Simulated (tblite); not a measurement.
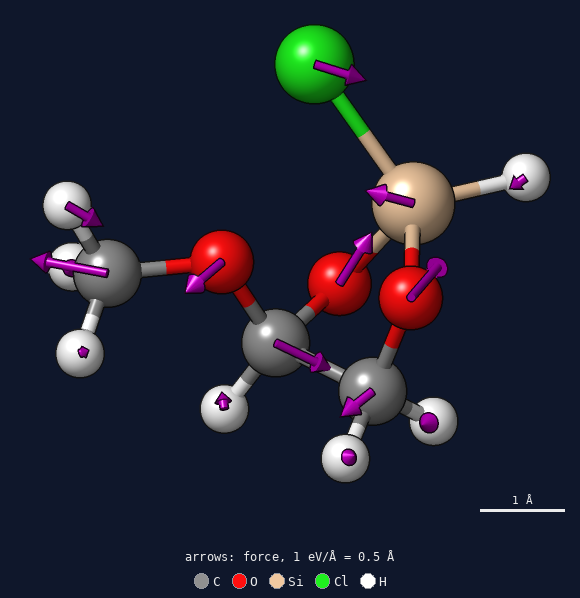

Starting geometry of C₃H₇ClO₃Si with the computed forces as purple arrows. A ball-and-stick model, seen face on.

Computed with GFN2-xTB geometry optimisation, gas phase (tblite 0.8.0). 

### What follows when this structure is relaxed?

It isn't relaxed: the largest force vector, on an O atom, is 2.37 eV/Å. The final displacements follow the starting forces only in part (cosine between the two patterns 0.36). The atom that moves furthest after the best rigid fit is an H atom (1.31 Å). By element the largest moves are H 1.31 Å, Cl 1.18 Å, O 0.95 Å, C 0.36 Å, Si 0.23 Å. Among the contacts that change: O–Si 2.459 → 3.369 Å, O–Si 1.743 → 1.639 Å, Cl–Si 2.083 → 1.981 Å, C–H 1.120 → 1.087 Å. Bond angles that change, for instance: C–O–Si 96.8° → 112.3°, C–O–Si 98.8° → 112.0°, C–C–O 97.8° → 107.8°. Among other motions, torsion angles change about C–C by about 60°, C–O by about 55°, C–O by about 45°. After 129 geometry steps the energy has fallen by 151.4 kJ/mol. The run took 1.7 s on 1 thread of Arm Neoverse N1 (shared host).
